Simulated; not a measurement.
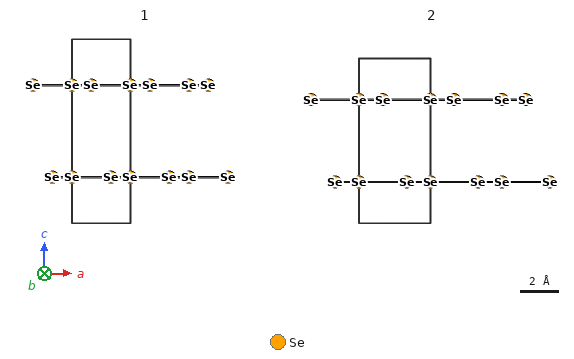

Two geometries of solid Se (built on the graphite_194 type) (coarse preliminary run), drawn at one scale. One is the start of a relaxation, the other its converged end. Style: ball-and-stick. Shown: the cell of the calculation, repeated 2 × 1 × 1 with one cell outlined, along the b axis.

Computed with DFT PBE, scalar-relativistic, plane waves, PAW. Set-up: plane-wave cutoff 420 eV; k-point mesh 6 × 6 × 2; occupations gaussian; smearing width 0.1 eV; no spin polarisation; cell and atoms relaxed; force threshold 0.04 eV/Å; at most 70 steps.

### Which of the two is the end point?

Structure 2 is the relaxed one. Case: graphite type (P6_3/mmc, No. 194). The atoms keep their places relative to the cell (all moves are under 0.005 Å). Cell: a = b 3.640 → 4.450 Å (+22.3 %), c 9.913 → 8.872 Å (−10.5 %). Volume +33.8 %. Near-neighbour distances that change, for instance: Se–Se 2.101 → 2.569 Å. The space group stays P6_3/mmc (No. 194). After 11 accepted moves (13 points after the start) the energy has fallen by 2123 meV per atom. All forces vanish by symmetry, so only the cell relaxes. The pressure goes from 48.65 to 0.00 GPa. The SCF was repeated twice at an unchanged geometry on a basis and grid sized afresh for the cell, which shifted the energy by 15.3 meV per atom at most. The run took about 90 core-seconds on a shared host.
